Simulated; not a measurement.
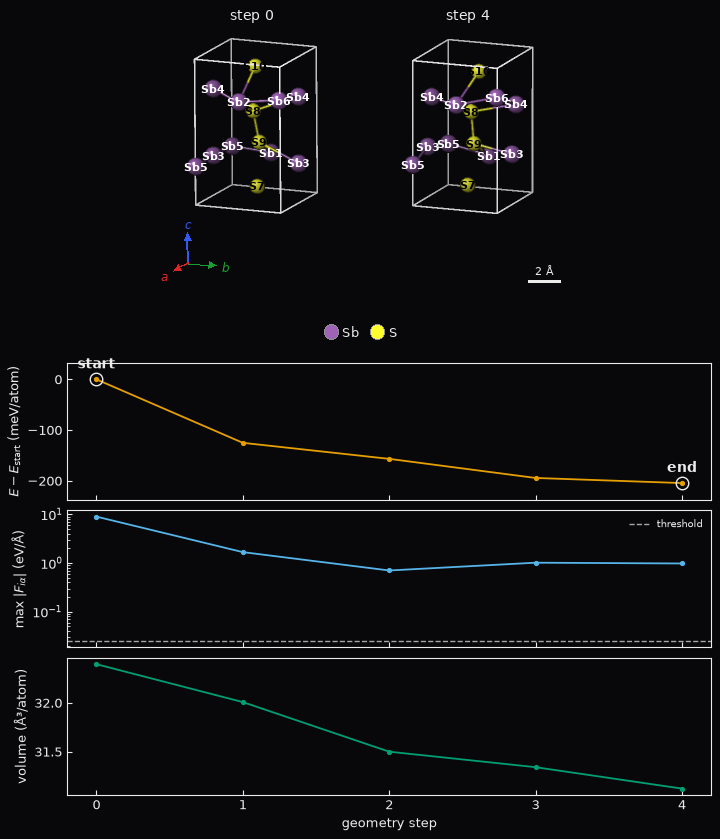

First and last geometry of a relaxation of crystalline Sb$_{3}$S$_{2}$ (a generated structure, set up in P1) (coarse preliminary run), with the history of the run. The picture is a ball-and-stick view of the cell of the calculation, reduced to other axes, seen slightly off an axis. Lengths and directions refer to the drawn axes.

The calculation used DFT PBE, scalar-relativistic, plane waves, PAW. Set-up: plane-wave cutoff 420 eV; k-point mesh 4 × 4 × 4; occupations gaussian; smearing width 0.2 eV; no spin polarisation; cell and atoms relaxed; force threshold 0.025 eV/Å; at most 60 steps.

> What do the curves and the structures tell?

The run was cut off at its time limit before the relaxation converged, so the last structure is only a point on the way. The largest move relative to the cell is that of Sb3, 0.62 Å along [0 −1 2]. Largest moves by element: Sb 0.62 Å, S 0.49 Å. Cell: a 5.803 → 5.665 Å (−2.4 %), b 5.857 → 5.811 Å (−0.8 %), c 9.534 → 9.455 Å (−0.8 %), α 89.3° → 89.0°, β 88.9° → 90.3°, γ 89.9° → 89.5°. Volume −3.9 %. Some distances before and after: S7–S10 1.735 → 2.132 Å, Sb3–S9 2.932 → 2.645 Å, Sb1–S7 3.210 → 2.982 Å, Sb4–S8 3.077 → 2.851 Å. Bond angles that change, for instance: Sb4–Sb6–Sb4 164.6° → 136.5°, Sb3–Sb5–Sb3 177.6° → 159.6°, Sb6–Sb2–Sb6 167.2° → 150.3°. The space group stays P1 (No. 1). After 4 geometry steps the energy has fallen by 204 meV per atom. Largest force component: 9 eV/Å at the start, 0.98 eV/Å at the end. The pressure goes from 2.00 to −0.86 GPa.

```tsv
step	E − E(0), meV/atom	largest force component, eV/Å	pressure, GPa	volume, Å³/atom
0	0.00	9.0081	2.00	32.397
1	-124.98	1.6787	-0.18	32.009
2	-156.58	0.7042	-0.22	31.501
3	-194.20	1.0180	-0.74	31.342
4	-204.28	0.9809	-0.86	31.123
```

Limits of the set-up: without a dispersion correction the spacing of layers or molecules that only dispersion holds together is unreliable.

Run time: the PBE cell relaxation behind this (10 atoms in its input) was stopped at its time limit after 8.9 min of wall time on one thread of Arm Neoverse V2, with a peak memory of 0.81 GiB. The command was `dft run input.yaml --threads 1 --pin off --max-ram 2560MiB --backend cpu --events-out ev --progress --plain --runs-dir out`. The host was shared, so the time is rough. The program was a development build.
